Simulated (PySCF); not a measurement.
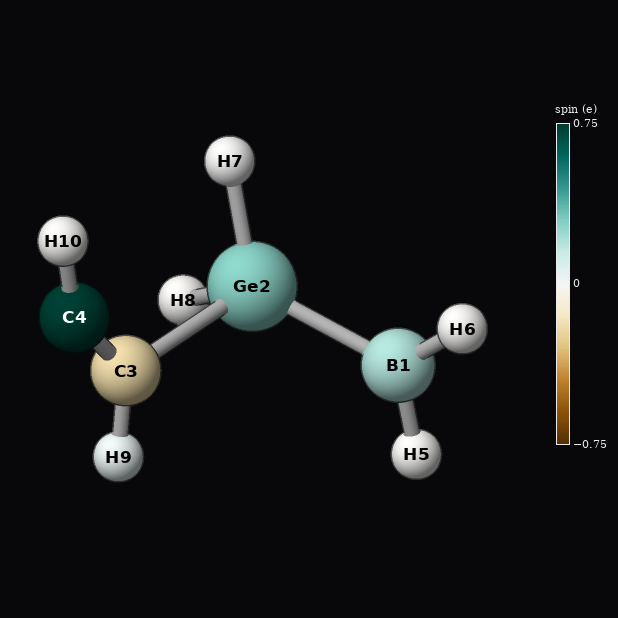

Atoms are coloured by their Mulliken spin populations. State: neutral, doublet. The geometry was computed by an optimisation with GFN2-xTB. No frequency run is at hand to confirm it as a minimum. Method: UKS B3LYP, def2-TZVP-core on Ge, pcH-1 on B C H, non-relativistic (PySCF 2.14.0).

Give the Mulliken spin populations atom by atom.

| atom | value (e) |
| --- | --- |
| B1 | 0.19 |
| Ge2 | 0.28 |
| C3 | −0.21 |
| C4 | 0.74 |
| H5 | −0.01 |
| H6 | −0.01 |
| H7 | 0.00 |
| H8 | −0.01 |
| H9 | 0.04 |
| H10 | −0.01 |

Mulliken values depend strongly on the basis set. The geometry is semi-empirical. Around B, Ge such bond lengths and angles can be off by a tenth of an ångström or more and by several degrees, and values that hang on the shape move with them.

Time and hardware: the PySCF run behind this (10 atoms in its input) took 75 s on one thread of Arm Neoverse V2, with a peak memory of 0.8 GiB. The host was shared, so the time is rough.
